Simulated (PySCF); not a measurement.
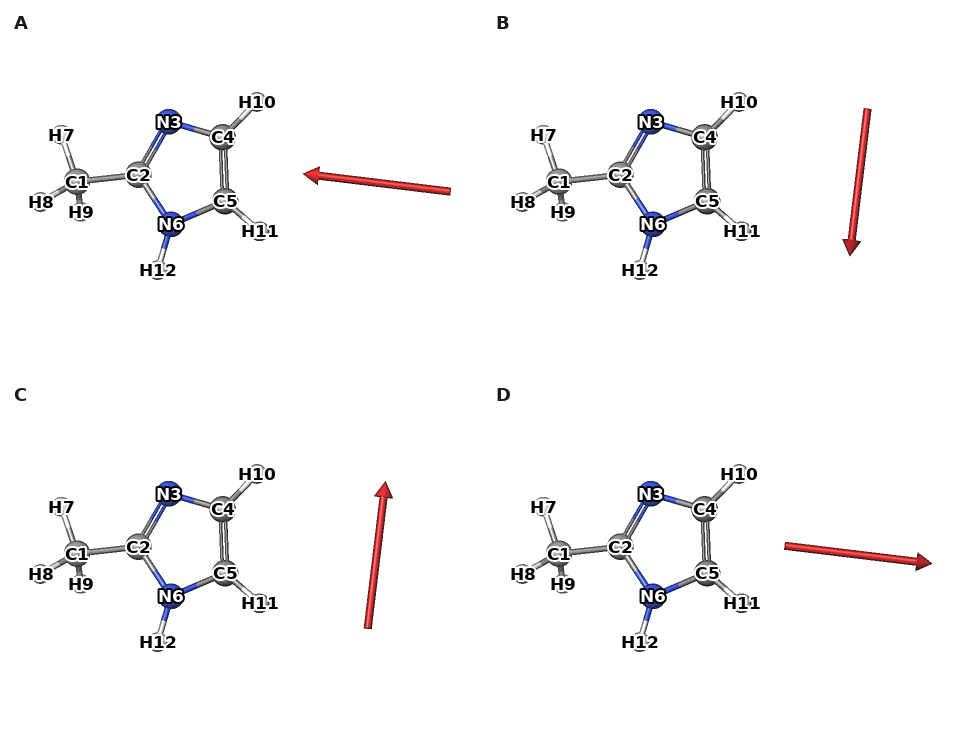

The same molecule four times, each with an arrow. Computed geometry: PBE0-D3(BJ)/def2-SVP optimisation. No frequency run is at hand to confirm it as a minimum. Level of theory: CAM-B3LYP/def2-SVPD in water (IEF-PCM) (PySCF 2.14.0).

Which arrow points along the dipole moment, from the negative to the positive end?

B. The dipole moment is 5.31 D; it points from the side of H10 to the side of H12 (the outermost atoms at the two ends).

Timing: the TDDFT CAM-B3LYP/def2-SVPD run behind this (12 atoms in its input) took 24 s (wall time) on one thread (processor not recorded).
